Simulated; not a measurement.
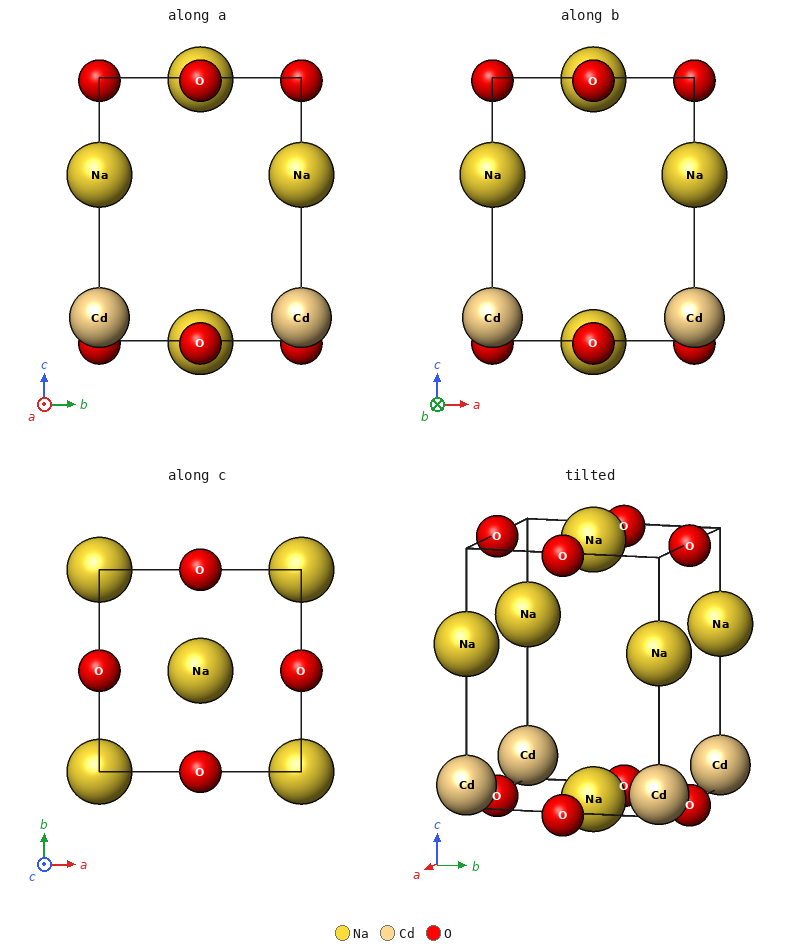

The figure gives a spheres-only picture of the atoms, viewed along the a axis, along the b axis, along the c axis and slightly off an axis. The conventional unit cell is outlined; an atom on or near a face, edge or corner is repeated at each equivalent position.

Lattice parameters: a = 4.3996 Å, b = 4.3996 Å, c = 5.7230 Å, α = 90.000°, β = 90.000°, γ = 90.000°.

Give the structure in the form of a CIF with its space group and independent sites, with free fractional coordinates to two decimals.

Answer.
```cif
data_structure
_symmetry_space_group_name_H-M 'P 4 m m'
_symmetry_Int_Tables_number 99
_cell_length_a 4.3996
_cell_length_b 4.3996
_cell_length_c 5.7230
_cell_angle_alpha 90.000
_cell_angle_beta 90.000
_cell_angle_gamma 90.000
_cell_volume 110.78
loop_
_atom_site_label
_atom_site_type_symbol
_atom_site_symmetry_multiplicity
_atom_site_Wyckoff_symbol
_atom_site_fract_x
_atom_site_fract_y
_atom_site_fract_z
_atom_site_occupancy
Na1 Na 1 a 0.00 0.00 0.63 1
Na2 Na 1 b 0.50 0.50 0.99 1
Cd1 Cd 1 a 0.00 0.00 0.09 1
O1 O 2 c 0.50 0.00 0.99 1
```

The cell started as a random cell made by a generator, so it need not be a real form of the compound. Earlier steps of the study may have refined or changed the cell and positions. It was set up as input for a calculation with the program.

Time and hardware: the PBE single point behind this (5 atoms in its input) was stopped at its time limit after 83 s of wall time on one thread of Arm Neoverse V2, with a peak memory of 0.58 GiB. Launch command: `dft run input.yaml --threads 1 --pin off --max-ram 2560MiB --backend cpu --events-out ev --progress --plain --runs-dir out`. The host was shared, so the time is rough. The program was a development build.
